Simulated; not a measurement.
# Molecular dynamics of CH4AlCl3 (part 1 of 3)

The run: molecular dynamics of CH4AlCl3. Method and program: RKS PBE0/def2-SVP.

It belongs to a series of runs on one base structure; here: dynamics from the highest image of the converged band.

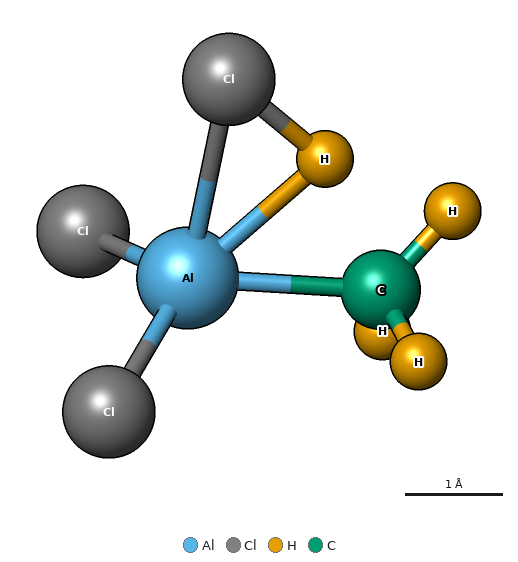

*The input geometry (ball-and-stick view, seen at a tilt). Sticks mark near contacts.*

Key numbers:

- outcome: finished
- mean temperature over the second half: 1518 K
- trajectory: 200 steps, 100 fs
- ensemble: nve
- temperature in the input: 300.0 K
- time step: 0.5 fs
- potential energy (last step): −45240.8716 eV
- mean-field energy (last step): −45240.8716 eV
- largest force (length of the vector) (last step): 2.076 eV/Å
- hardware: 2 threads of Intel Xeon (Granite Rapids), 16 GiB of memory available, shared host
- wall time: 6 min (CPU time 11 min)
- peak memory: 0.28 GiB

Remarks:

So short a trajectory is not equilibrated.

Input file:
```yaml
crystal:
  periodic: [false, false, false]
  atoms:
    - { symbol: Al, position_ang: [-0.360846, -0.958474, 0.06042] }
    - { symbol: Cl, position_ang: [-2.199998, 0.568634, 0.295138] }
    - { symbol: Cl, position_ang: [-0.660806, -2.020515, -1.729902] }
    - { symbol: Cl, position_ang: [-0.139592, -2.034944, 1.851897] }
    - { symbol: H, position_ang: [-0.833107, 0.942124, 0.062949] }
    - { symbol: C, position_ang: [0.801941, 0.682617, -0.088839] }
    - { symbol: H, position_ang: [0.543088, 1.688627, -0.471056] }
    - { symbol: H, position_ang: [1.333707, 0.825391, 0.864278] }
    - { symbol: H, position_ang: [1.515614, 0.30644, -0.844989] }
basis:
  gaussian: { orbitals: def2-SVP }
hamiltonian:
  xc: pbe0
md:
  timestep: 0.5
  n_steps: 200
  ensemble: nve
  temperature: 300.0
  initial_velocities: maxwell_boltzmann
  seed: 7130
```

Run as:
```bash
dft run input.yaml --threads 2 --pin off --max-ram 3072MiB --backend cpu --events-out ev --progress --plain --runs-dir out
```

Log:
```
Engine: dft, x86_64-unknown-linux-gnu
Functional definition: PBE0
  parameter a = 0.25
  parameter kappa = 0.804
  parameter beta = 0.06672455060314922
  exchange = (1 - a)*pbe_x(kappa = kappa, mu = beta*pi^2/3) + a*exact_x
  correlation = pbe_c(beta = beta)
1069 factors; integrals over basis functions are off by at most 3.2e-4 eV
mean field evaluation 1: about -45235.5794 eV, gradient 4.2e1 eV
mean field evaluation 2: about -45233.8830 eV, gradient 4.7e1 eV
mean field evaluation 4: about -45239.9744 eV, gradient 1.5e0 eV
mean field evaluation 8: about -45239.9928 eV, gradient 4.4e-2 eV
mean field evaluation 16: about -45239.9928 eV, gradient 1.9e-5 eV
mean field -45239.99276683 eV, -1662.5390694125 hartree, gradient 1.9e-5 eV, S^2 0.000000; 0 other end points of the search recorded, 0 dependent functions left out
the calculation of the forces begins
reference -45239.99279400 eV, -1662.5390704109 hartree; 37, 37 occupied and 69, 69 virtual orbitals, 1069 factors
md step     0: t =     0.00 fs  T =   300.0 K  F+E_penalty+E_count = -45239.99276683 eV  E_kin = 0.271446 eV  conserved = -45239.72132083 eV  (25 SCF iters)
these checks for a lower state are left out or cut short: starts, cluster_reference, orbital_swaps, neighbouring_geometries, increment
1069 factors; integrals over basis functions are off by at most 3.3e-4 eV
mean field -45239.98834635 eV, -1662.5389069629 hartree, gradient 6.0e-6 eV, S^2 0.000000; 0 other end points of the search recorded, 0 dependent functions left out
the calculation of the forces begins
reference -45239.98837353 eV, -1662.5389079616 hartree; 37, 37 occupied and 69, 69 virtual orbitals, 1069 factors
md step     1: t =     0.50 fs  T =   295.1 K  F+E_penalty+E_count = -45239.98834635 eV  E_kin = 0.267054 eV  conserved = -45239.72129212 eV  (28 SCF iters)
[... from here on the SCF iterations and repeated set-up lines of each step are left out, up to the last step ...]
md step     2: t =     1.00 fs  T =   281.3 K  F+E_penalty+E_count = -45239.97570402 eV  E_kin = 0.254557 eV  conserved = -45239.72114738 eV  (28 SCF iters)
md step     3: t =     1.50 fs  T =   261.2 K  F+E_penalty+E_count = -45239.95721908 eV  E_kin = 0.236298 eV  conserved = -45239.72092073 eV  (28 SCF iters)
md step     4: t =     2.00 fs  T =   238.5 K  F+E_penalty+E_count = -45239.93650776 eV  E_kin = 0.215826 eV  conserved = -45239.72068207 eV  (28 SCF iters)
md step     5: t =     2.50 fs  T =   217.5 K  F+E_penalty+E_count = -45239.91733879 eV  E_kin = 0.196830 eV  conserved = -45239.72050839 eV  (23 SCF iters)
md step     6: t =     3.00 fs  T =   201.2 K  F+E_penalty+E_count = -45239.90245646 eV  E_kin = 0.182011 eV  conserved = -45239.72044579 eV  (23 SCF iters)
md step     7: t =     3.50 fs  T =   190.5 K  F+E_penalty+E_count = -45239.89287437 eV  E_kin = 0.172386 eV  conserved = -45239.72048831 eV  (24 SCF iters)
md step     8: t =     4.00 fs  T =   185.0 K  F+E_penalty+E_count = -45239.88795727 eV  E_kin = 0.167369 eV  conserved = -45239.72058800 eV  (23 SCF iters)
md step     9: t =     4.50 fs  T =   182.9 K  F+E_penalty+E_count = -45239.88614343 eV  E_kin = 0.165457 eV  conserved = -45239.72068678 eV  (24 SCF iters)
md step    10: t =     5.00 fs  T =   182.5 K  F+E_penalty+E_count = -45239.88583594 eV  E_kin = 0.165090 eV  conserved = -45239.72074587 eV  (23 SCF iters)
md step    11: t =     5.50 fs  T =   182.7 K  F+E_penalty+E_count = -45239.88602270 eV  E_kin = 0.165268 eV  conserved = -45239.72075519 eV  (24 SCF iters)
md step    12: t =     6.00 fs  T =   183.2 K  F+E_penalty+E_count = -45239.88645883 eV  E_kin = 0.165732 eV  conserved = -45239.72072695 eV  (25 SCF iters)
md step    13: t =     6.50 fs  T =   184.4 K  F+E_penalty+E_count = -45239.88749547 eV  E_kin = 0.166813 eV  conserved = -45239.72068279 eV  (29 SCF iters)
md step    14: t =     7.00 fs  T =   186.9 K  F+E_penalty+E_count = -45239.88974182 eV  E_kin = 0.169097 eV  conserved = -45239.72064481 eV  (29 SCF iters)
md step    15: t =     7.50 fs  T =   191.3 K  F+E_penalty+E_count = -45239.89371371 eV  E_kin = 0.173084 eV  conserved = -45239.72062966 eV  (29 SCF iters)
md step    16: t =     8.00 fs  T =   197.7 K  F+E_penalty+E_count = -45239.89955862 eV  E_kin = 0.178911 eV  conserved = -45239.72064740 eV  (28 SCF iters)
md step    17: t =     8.50 fs  T =   205.8 K  F+E_penalty+E_count = -45239.90689055 eV  E_kin = 0.186190 eV  conserved = -45239.72070042 eV  (28 SCF iters)
md step    18: t =     9.00 fs  T =   214.4 K  F+E_penalty+E_count = -45239.91475301 eV  E_kin = 0.193970 eV  conserved = -45239.72078338 eV  (28 SCF iters)
md step    19: t =     9.50 fs  T =   222.0 K  F+E_penalty+E_count = -45239.92172331 eV  E_kin = 0.200843 eV  conserved = -45239.72088018 eV  (26 SCF iters)
md step    20: t =    10.00 fs  T =   226.8 K  F+E_penalty+E_count = -45239.92618225 eV  E_kin = 0.205217 eV  conserved = -45239.72096537 eV  (29 SCF iters)
md step    21: t =    10.50 fs  T =   227.4 K  F+E_penalty+E_count = -45239.92674054 eV  E_kin = 0.205736 eV  conserved = -45239.72100450 eV  (28 SCF iters)
md step    22: t =    11.00 fs  T =   223.0 K  F+E_penalty+E_count = -45239.92277671 eV  E_kin = 0.201811 eV  conserved = -45239.72096524 eV  (28 SCF iters)
md step    23: t =    11.50 fs  T =   214.5 K  F+E_penalty+E_count = -45239.91493358 eV  E_kin = 0.194103 eV  conserved = -45239.72083083 eV  (29 SCF iters)
md step    24: t =    12.00 fs  T =   204.2 K  F+E_penalty+E_count = -45239.90534748 eV  E_kin = 0.184731 eV  conserved = -45239.72061688 eV  (29 SCF iters)
md step    25: t =    12.50 fs  T =   195.6 K  F+E_penalty+E_count = -45239.89737435 eV  E_kin = 0.176998 eV  conserved = -45239.72037636 eV  (28 SCF iters)
md step    26: t =    13.00 fs  T =   192.9 K  F+E_penalty+E_count = -45239.89475791 eV  E_kin = 0.174576 eV  conserved = -45239.72018239 eV  (28 SCF iters)
md step    27: t =    13.50 fs  T =   199.4 K  F+E_penalty+E_count = -45239.90051175 eV  E_kin = 0.180419 eV  conserved = -45239.72009238 eV  (28 SCF iters)
md step    28: t =    14.00 fs  T =   216.5 K  F+E_penalty+E_count = -45239.91605418 eV  E_kin = 0.195938 eV  conserved = -45239.72011586 eV  (28 SCF iters)
md step    29: t =    14.50 fs  T =   244.1 K  F+E_penalty+E_count = -45239.94107260 eV  E_kin = 0.220862 eV  conserved = -45239.72021071 eV  (28 SCF iters)
md step    30: t =    15.00 fs  T =   280.6 K  F+E_penalty+E_count = -45239.97417127 eV  E_kin = 0.253860 eV  conserved = -45239.72031114 eV  (28 SCF iters)
md step    31: t =    15.50 fs  T =   324.4 K  F+E_penalty+E_count = -45240.01388315 eV  E_kin = 0.293515 eV  conserved = -45239.72036844 eV  (28 SCF iters)
md step    32: t =    16.00 fs  T =   374.7 K  F+E_penalty+E_count = -45240.05944961 eV  E_kin = 0.339073 eV  conserved = -45239.72037690 eV  (28 SCF iters)
md step    33: t =    16.50 fs  T =   431.7 K  F+E_penalty+E_count = -45240.11096904 eV  E_kin = 0.390592 eV  conserved = -45239.72037714 eV  (28 SCF iters)
md step    34: t =    17.00 fs  T =   495.6 K  F+E_penalty+E_count = -45240.16884301 eV  E_kin = 0.448397 eV  conserved = -45239.72044631 eV  (28 SCF iters)
md step    35: t =    17.50 fs  T =   565.9 K  F+E_penalty+E_count = -45240.23267527 eV  E_kin = 0.511994 eV  conserved = -45239.72068170 eV  (28 SCF iters)
md step    36: t =    18.00 fs  T =   639.6 K  F+E_penalty+E_count = -45240.29988661 eV  E_kin = 0.578709 eV  conserved = -45239.72117721 eV  (29 SCF iters)
md step    37: t =    18.50 fs  T =   710.0 K  F+E_penalty+E_count = -45240.36443162 eV  E_kin = 0.642453 eV  conserved = -45239.72197837 eV  (28 SCF iters)
md step    38: t =    19.00 fs  T =   766.3 K  F+E_penalty+E_count = -45240.41632630 eV  E_kin = 0.693331 eV  conserved = -45239.72299515 eV  (26 SCF iters)
md step    39: t =    19.50 fs  T =   795.0 K  F+E_penalty+E_count = -45240.44322802 eV  E_kin = 0.719328 eV  conserved = -45239.72389959 eV  (28 SCF iters)
md step    40: t =    20.00 fs  T =   786.2 K  F+E_penalty+E_count = -45240.43544880 eV  E_kin = 0.711338 eV  conserved = -45239.72411058 eV  (28 SCF iters)
md step    41: t =    20.50 fs  T =   741.6 K  F+E_penalty+E_count = -45240.39417296 eV  E_kin = 0.671057 eV  conserved = -45239.72311568 eV  (28 SCF iters)
md step    42: t =    21.00 fs  T =   681.6 K  F+E_penalty+E_count = -45240.33788661 eV  E_kin = 0.616735 eV  conserved = -45239.72115205 eV  (28 SCF iters)
md step    43: t =    21.50 fs  T =   638.9 K  F+E_penalty+E_count = -45240.29765395 eV  E_kin = 0.578122 eV  conserved = -45239.71953160 eV  (28 SCF iters)
md step    44: t =    22.00 fs  T =   639.1 K  F+E_penalty+E_count = -45240.29791624 eV  E_kin = 0.578301 eV  conserved = -45239.71961500 eV  (28 SCF iters)
md step    45: t =    22.50 fs  T =   681.2 K  F+E_penalty+E_count = -45240.33763002 eV  E_kin = 0.616374 eV  conserved = -45239.72125633 eV  (27 SCF iters)
md step    46: t =    23.00 fs  T =   739.8 K  F+E_penalty+E_count = -45240.39236273 eV  E_kin = 0.669384 eV  conserved = -45239.72297850 eV  (28 SCF iters)
md step    47: t =    23.50 fs  T =   786.2 K  F+E_penalty+E_count = -45240.43502973 eV  E_kin = 0.711397 eV  conserved = -45239.72363264 eV  (28 SCF iters)
md step    48: t =    24.00 fs  T =   806.6 K  F+E_penalty+E_count = -45240.45308424 eV  E_kin = 0.729872 eV  conserved = -45239.72321256 eV  (28 SCF iters)
md step    49: t =    24.50 fs  T =   804.2 K  F+E_penalty+E_count = -45240.44999266 eV  E_kin = 0.727664 eV  conserved = -45239.72232849 eV  (28 SCF iters)
md step    50: t =    25.00 fs  T =   790.9 K  F+E_penalty+E_count = -45240.43712665 eV  E_kin = 0.715619 eV  conserved = -45239.72150758 eV  (28 SCF iters)
md step    51: t =    25.50 fs  T =   779.2 K  F+E_penalty+E_count = -45240.42596976 eV  E_kin = 0.705013 eV  conserved = -45239.72095668 eV  (28 SCF iters)
md step    52: t =    26.00 fs  T =   778.0 K  F+E_penalty+E_count = -45240.42462009 eV  E_kin = 0.703961 eV  conserved = -45239.72065867 eV  (28 SCF iters)
md step    53: t =    26.50 fs  T =   792.5 K  F+E_penalty+E_count = -45240.43763026 eV  E_kin = 0.717105 eV  conserved = -45239.72052542 eV  (28 SCF iters)
md step    54: t =    27.00 fs  T =   825.1 K  F+E_penalty+E_count = -45240.46707155 eV  E_kin = 0.746585 eV  conserved = -45239.72048626 eV  (29 SCF iters)
md step    55: t =    27.50 fs  T =   876.4 K  F+E_penalty+E_count = -45240.51347570 eV  E_kin = 0.792962 eV  conserved = -45239.72051369 eV  (28 SCF iters)
md step    56: t =    28.00 fs  T =   945.6 K  F+E_penalty+E_count = -45240.57621059 eV  E_kin = 0.855594 eV  conserved = -45239.72061643 eV  (28 SCF iters)
md step    57: t =    28.50 fs  T =  1030.6 K  F+E_penalty+E_count = -45240.65334543 eV  E_kin = 0.932520 eV  conserved = -45239.72082502 eV  (26 SCF iters)
md step    58: t =    29.00 fs  T =  1127.3 K  F+E_penalty+E_count = -45240.74122268 eV  E_kin = 1.020048 eV  conserved = -45239.72117430 eV  (28 SCF iters)
md step    59: t =    29.50 fs  T =  1229.3 K  F+E_penalty+E_count = -45240.83398620 eV  E_kin = 1.112301 eV  conserved = -45239.72168533 eV  (27 SCF iters)
md step    60: t =    30.00 fs  T =  1327.4 K  F+E_penalty+E_count = -45240.92335391 eV  E_kin = 1.201017 eV  conserved = -45239.72233650 eV  (28 SCF iters)
md step    61: t =    30.50 fs  T =  1410.3 K  F+E_penalty+E_count = -45240.99905546 eV  E_kin = 1.276026 eV  conserved = -45239.72302920 eV  (27 SCF iters)
md step    62: t =    31.00 fs  T =  1466.4 K  F+E_penalty+E_count = -45241.05042423 eV  E_kin = 1.326859 eV  conserved = -45239.72356563 eV  (27 SCF iters)
md step    63: t =    31.50 fs  T =  1487.3 K  F+E_penalty+E_count = -45241.06941299 eV  E_kin = 1.345731 eV  conserved = -45239.72368203 eV  (28 SCF iters)
md step    64: t =    32.00 fs  T =  1471.3 K  F+E_penalty+E_count = -45241.05445634 eV  E_kin = 1.331273 eV  conserved = -45239.72318285 eV  (27 SCF iters)
md step    65: t =    32.50 fs  T =  1426.9 K  F+E_penalty+E_count = -45241.01319115 eV  E_kin = 1.291055 eV  conserved = -45239.72213645 eV  (27 SCF iters)
md step    66: t =    33.00 fs  T =  1370.8 K  F+E_penalty+E_count = -45240.96128720 eV  E_kin = 1.240333 eV  conserved = -45239.72095399 eV  (27 SCF iters)
md step    67: t =    33.50 fs  T =  1322.1 K  F+E_penalty+E_count = -45240.91643962 eV  E_kin = 1.196277 eV  conserved = -45239.72016285 eV  (28 SCF iters)
md step    68: t =    34.00 fs  T =  1293.9 K  F+E_penalty+E_count = -45240.89076360 eV  E_kin = 1.170749 eV  conserved = -45239.72001486 eV  (28 SCF iters)
md step    69: t =    34.50 fs  T =  1289.4 K  F+E_penalty+E_count = -45240.88699804 eV  E_kin = 1.166653 eV  conserved = -45239.72034553 eV  (28 SCF iters)
md step    70: t =    35.00 fs  T =  1303.8 K  F+E_penalty+E_count = -45240.90055319 eV  E_kin = 1.179736 eV  conserved = -45239.72081681 eV  (28 SCF iters)
md step    71: t =    35.50 fs  T =  1329.6 K  F+E_penalty+E_count = -45240.92426362 eV  E_kin = 1.203060 eV  conserved = -45239.72120324 eV  (28 SCF iters)
md step    72: t =    36.00 fs  T =  1359.8 K  F+E_penalty+E_count = -45240.95186252 eV  E_kin = 1.230417 eV  conserved = -45239.72144524 eV  (28 SCF iters)
md step    73: t =    36.50 fs  T =  1389.9 K  F+E_penalty+E_count = -45240.97916249 eV  E_kin = 1.257607 eV  conserved = -45239.72155561 eV  (28 SCF iters)
md step    74: t =    37.00 fs  T =  1417.4 K  F+E_penalty+E_count = -45241.00406930 eV  E_kin = 1.282517 eV  conserved = -45239.72155242 eV  (28 SCF iters)
md step    75: t =    37.50 fs  T =  1442.2 K  F+E_penalty+E_count = -45241.02637427 eV  E_kin = 1.304916 eV  conserved = -45239.72145785 eV  (28 SCF iters)
md step    76: t =    38.00 fs  T =  1465.6 K  F+E_penalty+E_count = -45241.04740980 eV  E_kin = 1.326095 eV  conserved = -45239.72131477 eV  (25 SCF iters)
md step    77: t =    38.50 fs  T =  1490.0 K  F+E_penalty+E_count = -45241.06937270 eV  E_kin = 1.348186 eV  conserved = -45239.72118646 eV  (28 SCF iters)
md step    78: t =    39.00 fs  T =  1517.6 K  F+E_penalty+E_count = -45241.09433195 eV  E_kin = 1.373192 eV  conserved = -45239.72114007 eV  (28 SCF iters)
md step    79: t =    39.50 fs  T =  1549.4 K  F+E_penalty+E_count = -45241.12316930 eV  E_kin = 1.401941 eV  conserved = -45239.72122830 eV  (28 SCF iters)
md step    80: t =    40.00 fs  T =  1584.1 K  F+E_penalty+E_count = -45241.15475585 eV  E_kin = 1.433284 eV  conserved = -45239.72147194 eV  (28 SCF iters)
md step    81: t =    40.50 fs  T =  1617.8 K  F+E_penalty+E_count = -45241.18564739 eV  E_kin = 1.463805 eV  conserved = -45239.72184260 eV  (27 SCF iters)
md step    82: t =    41.00 fs  T =  1644.9 K  F+E_penalty+E_count = -45241.21056219 eV  E_kin = 1.488314 eV  conserved = -45239.72224842 eV  (28 SCF iters)
md step    83: t =    41.50 fs  T =  1659.2 K  F+E_penalty+E_count = -45241.22384378 eV  E_kin = 1.501309 eV  conserved = -45239.72253432 eV  (28 SCF iters)
md step    84: t =    42.00 fs  T =  1657.0 K  F+E_penalty+E_count = -45241.22182388 eV  E_kin = 1.499295 eV  conserved = -45239.72252931 eV  (28 SCF iters)
md step    85: t =    42.50 fs  T =  1639.1 K  F+E_penalty+E_count = -45241.20528883 eV  E_kin = 1.483132 eV  conserved = -45239.72215658 eV  (28 SCF iters)
md step    86: t =    43.00 fs  T =  1612.3 K  F+E_penalty+E_count = -45241.18039557 eV  E_kin = 1.458845 eV  conserved = -45239.72155072 eV  (28 SCF iters)
md step    87: t =    43.50 fs  T =  1586.4 K  F+E_penalty+E_count = -45241.15643897 eV  E_kin = 1.435398 eV  conserved = -45239.72104118 eV  (28 SCF iters)
md step    88: t =    44.00 fs  T =  1569.4 K  F+E_penalty+E_count = -45241.14090687 eV  E_kin = 1.419983 eV  conserved = -45239.72092385 eV  (28 SCF iters)
md step    89: t =    44.50 fs  T =  1562.7 K  F+E_penalty+E_count = -45241.13518645 eV  E_kin = 1.413986 eV  conserved = -45239.72120092 eV  (27 SCF iters)
md step    90: t =    45.00 fs  T =  1561.6 K  F+E_penalty+E_count = -45241.13456502 eV  E_kin = 1.412976 eV  conserved = -45239.72158858 eV  (27 SCF iters)
md step    91: t =    45.50 fs  T =  1559.0 K  F+E_penalty+E_count = -45241.13240475 eV  E_kin = 1.410612 eV  conserved = -45239.72179266 eV  (27 SCF iters)
md step    92: t =    46.00 fs  T =  1550.5 K  F+E_penalty+E_count = -45241.12464152 eV  E_kin = 1.402911 eV  conserved = -45239.72173079 eV  (27 SCF iters)
md step    93: t =    46.50 fs  T =  1536.0 K  F+E_penalty+E_count = -45241.11133957 eV  E_kin = 1.389829 eV  conserved = -45239.72151014 eV  (27 SCF iters)
md step    94: t =    47.00 fs  T =  1518.7 K  F+E_penalty+E_count = -45241.09538951 eV  E_kin = 1.374117 eV  conserved = -45239.72127287 eV  (27 SCF iters)
md step    95: t =    47.50 fs  T =  1502.3 K  F+E_penalty+E_count = -45241.08043296 eV  E_kin = 1.359336 eV  conserved = -45239.72109718 eV  (25 SCF iters)
md step    96: t =    48.00 fs  T =  1490.4 K  F+E_penalty+E_count = -45241.06953180 eV  E_kin = 1.348532 eV  conserved = -45239.72099976 eV  (28 SCF iters)
md step    97: t =    48.50 fs  T =  1485.1 K  F+E_penalty+E_count = -45241.06472191 eV  E_kin = 1.343754 eV  conserved = -45239.72096744 eV  (28 SCF iters)
md step    98: t =    49.00 fs  T =  1487.6 K  F+E_penalty+E_count = -45241.06700815 eV  E_kin = 1.346018 eV  conserved = -45239.72099031 eV  (27 SCF iters)
md step    99: t =    49.50 fs  T =  1498.0 K  F+E_penalty+E_count = -45241.07644632 eV  E_kin = 1.355390 eV  conserved = -45239.72105665 eV  (26 SCF iters)
md step   100: t =    50.00 fs  T =  1515.4 K  F+E_penalty+E_count = -45241.09228042 eV  E_kin = 1.371126 eV  conserved = -45239.72115441 eV  (27 SCF iters)
md step   101: t =    50.50 fs  T =  1538.2 K  F+E_penalty+E_count = -45241.11310501 eV  E_kin = 1.391829 eV  conserved = -45239.72127617 eV  (27 SCF iters)
md step   102: t =    51.00 fs  T =  1564.5 K  F+E_penalty+E_count = -45241.13698629 eV  E_kin = 1.415569 eV  conserved = -45239.72141697 eV  (27 SCF iters)
md step   103: t =    51.50 fs  T =  1591.5 K  F+E_penalty+E_count = -45241.16155267 eV  E_kin = 1.439988 eV  conserved = -45239.72156516 eV  (26 SCF iters)
```
